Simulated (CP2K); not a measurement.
# B2SiH4O (SMILES B[SiH]1BO1): PM3

What is the vertical singlet–triplet gap of B2SiH4O at PM3? 

The calculation is run with CP2K 2026.2.

1 further run of the same task is left out (set aside as unsound or not needed).

## (1) The system as given

The species is B2SiH4O (8 atoms), meant as a singlet with charge 0. SMILES: `B[SiH]1BO1`. Geometry: relaxed at GFN2-xTB.

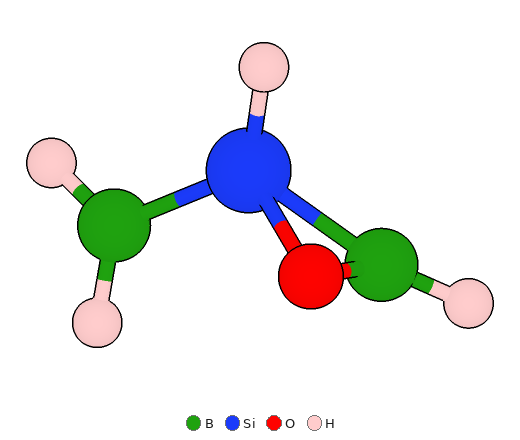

Viewed from a chosen angle; boron green, silicon blue, oxygen red, hydrogen pink.

## (2) The energy at PM3

Input file molecule.xyz:

```xyz
8

B     -0.607740     1.499110    -0.345760
Si     0.561530     0.002190    -0.336640
B      0.006460    -1.694260     0.398330
O      0.509220    -0.890750     1.283210
H     -0.507300     2.328060    -1.169600
H     -1.549680     1.552200     0.351720
H      2.009430    -0.026850    -0.592750
H     -0.421920    -2.769680     0.411500
```

Input file mol.inp:

```
&GLOBAL
 PROJECT mol
 RUN_TYPE ENERGY
 PRINT_LEVEL MEDIUM
&END GLOBAL
&FORCE_EVAL
 METHOD QUICKSTEP
 &DFT
  ! Quickstep
  &QS
   METHOD PM3
   EPS_DEFAULT 1.0E-10
   &SE
    &COULOMB
     CUTOFF [angstrom] 50
     RC_RANGE [angstrom] 0
    &END COULOMB
    &EXCHANGE
     CUTOFF [angstrom] 50
     RC_RANGE [angstrom] 0
    &END EXCHANGE
   &END SE
  &END QS
  &POISSON
   PERIODIC NONE
   POISSON_SOLVER ANALYTIC
  &END POISSON
  ! SCF settings
  &SCF
   SCF_GUESS ATOMIC
   EPS_SCF 1.0E-07
   MAX_SCF 50
   &OT
    MINIMIZER DIIS
    PRECONDITIONER FULL_ALL
   &END OT
   &OUTER_SCF
    EPS_SCF 1.0E-07
    MAX_SCF 10
   &END OUTER_SCF
  &END SCF
  &PRINT
   &MOMENTS
    PERIODIC F
    REFERENCE COM
    MAX_MOMENT 1
   &END MOMENTS
   &MO_CUBES
    NLUMO 1
    NHOMO -1
    WRITE_CUBE F
   &END MO_CUBES
   &HIRSHFELD OFF
   &END HIRSHFELD
  &END PRINT
 &END DFT
 &SUBSYS
  ! box in angstrom
  &CELL
   ABC 13.6 15.1 12.5
   PERIODIC NONE
  &END CELL
  &TOPOLOGY
   COORD_FILE_NAME molecule.xyz
   COORD_FILE_FORMAT XYZ
   &CENTER_COORDINATES
   &END CENTER_COORDINATES
  &END TOPOLOGY
 &END SUBSYS
&END FORCE_EVAL
```

Launch:

```console
$ OMP_NUM_THREADS=1 cp2k.psmp -i mol.inp -o mol.out
```

The log of the run:

```text
CP2K| version string:                                       CP2K version 2026.2
[...]
 GLOBAL| Method name                                                        CP2K
[...]
 GLOBAL| Run type                                                         ENERGY
[...]
                             - Atoms:                                          8
[...]
                             - Spherical basis functions:                     20
[...]
 Number of electrons:                                                         20
[...]
     1 OT DIIS     0.15E+00    0.0     0.30953336       -16.4766760084 -1.65E+01
[...]
    16 OT DIIS     0.15E+00    0.0     0.00000008       -19.9326547542 -2.11E-12
  *** SCF run converged in    16 steps ***
  Core-core repulsion energy [eV]:                            869.23900777155916
  Core Hamiltonian energy [eV]:                              -840.97476698102173
  Two-electron integral energy [eV]:                        -1141.31872117527087
  Electronic energy [eV]:                                   -1411.63412756865705
  Total energy [eV]:                                         -542.39511979709800
  Atomic reference energy [eV]:                               541.73277034427906
  Heat of formation [kcal/mol]:                               -15.27414244833052
[...]
 SE_DIPOLE| Moment [Debye]          0.32062484      -0.75249369       0.96044791
 SE_DIPOLE| Derivative [a.u.]       0.00000000       0.00000000       0.00000000
 *** WARNING in qs_scf_post_se.F:140 :: Printing of MO cube files not ***
 *** implemented for Semi-Empirical method.                           ***
 ENERGY| Total FORCE_EVAL ( QS ) energy [hartree]            -19.932654754212862
[...]
```

Run time: 0.62 s. Hardware: 1 thread of Arm Neoverse V2, shared host.

## (3) The triplet

molecule.xyz is that of step 2.

Input file gas.inp:

```
&GLOBAL
    PROJECT gas
    RUN_TYPE ENERGY
    PRINT_LEVEL MEDIUM
&END GLOBAL
&FORCE_EVAL
    METHOD QS
    &DFT
        MULTIPLICITY 3
        UNRESTRICTED_KOHN_SHAM T
        &QS
            METHOD PM3
            EPS_DEFAULT 1.0E-10
            &SE
                &COULOMB
                    CUTOFF [angstrom] 50
                    RC_RANGE [angstrom] 0
                &END COULOMB
                &EXCHANGE
                    CUTOFF [angstrom] 50
                    RC_RANGE [angstrom] 0
                &END EXCHANGE
            &END SE
        &END QS
        &POISSON
            PERIODIC NONE
            POISSON_SOLVER ANALYTIC
        &END POISSON
        &SCF
            SCF_GUESS ATOMIC
            EPS_SCF 1.0E-07
            MAX_SCF 40
            &OT
                MINIMIZER DIIS
                PRECONDITIONER FULL_ALL
            &END OT
            &OUTER_SCF
                EPS_SCF 1.0E-07
                MAX_SCF 5
            &END OUTER_SCF
        &END SCF
        &PRINT
            &MOMENTS
                PERIODIC F
                REFERENCE COM
                MAX_MOMENT 1
            &END MOMENTS
            &MO_CUBES
                NLUMO 1
                NHOMO -1
                WRITE_CUBE F
            &END MO_CUBES
            &HIRSHFELD OFF
            &END HIRSHFELD
        &END PRINT
    &END DFT
    &SUBSYS
        &CELL
            ABC 13.6 15.1 12.5
            PERIODIC NONE
        &END CELL
        &TOPOLOGY
            COORD_FILE_NAME molecule.xyz
            COORD_FILE_FORMAT XYZ
            &CENTER_COORDINATES
            &END CENTER_COORDINATES
        &END TOPOLOGY
    &END SUBSYS
&END FORCE_EVAL
```

Launch:

```console
$ OMP_NUM_THREADS=1 cp2k.psmp -i gas.inp -o gas.out
```

The log of the run:

```text
CP2K| version string:                                       CP2K version 2026.2
[...]
 GLOBAL| Method name                                                        CP2K
[...]
 GLOBAL| Run type                                                         ENERGY
[...]
                             - Atoms:                                          8
[...]
                             - Spherical basis functions:                     20
[...]
 Number of electrons:                                                         11
[...]
     1 OT DIIS     0.15E+00    0.0     0.16612156       -16.4240170559 -1.64E+01
[...]
    33 OT DIIS     0.15E+00    0.0     0.00000009       -19.8635495031 -1.64E-12
  *** SCF run converged in    33 steps ***
  Core-core repulsion energy [eV]:                            869.23900777155916
  Core Hamiltonian energy [eV]:                              -836.16929144684968
  Two-electron integral energy [eV]:                        -1147.16877321273432
  Electronic energy [eV]:                                   -1409.75367805321685
  Total energy [eV]:                                         -540.51467028165769
  Atomic reference energy [eV]:                               541.73277034427906
  Heat of formation [kcal/mol]:                                28.09005698368924
[...]
 SE_DIPOLE| Moment [Debye]         -0.18476613      -0.83565533       0.68145356
 SE_DIPOLE| Derivative [a.u.]       0.00000000       0.00000000       0.00000000
 *** WARNING in qs_scf_post_se.F:140 :: Printing of MO cube files not ***
 *** implemented for Semi-Empirical method.                           ***
 ENERGY| Total FORCE_EVAL ( QS ) energy [hartree]            -19.863549503066761
[...]
```

Run time: 1 s. Hardware: 1 thread of Arm Neoverse V2, shared host.

## (4) Outcome

At PM3:

| quantity | value |
| --- | --- |
| singlet: total energy | -19.93265 Eh |
| singlet: dipole moment | 1.26 D |
| singlet: heat of formation | -15.3 kcal/mol |
| triplet: total energy | -19.86355 Eh |
| triplet: dipole moment | 1.09 D |
| triplet: heat of formation | 28.1 kcal/mol |
| vertical energy of the triplet above the singlet | 1.880 eV |

**Reading.** At this shape the triplet lies 1.88 eV (43 kcal/mol) above the singlet.
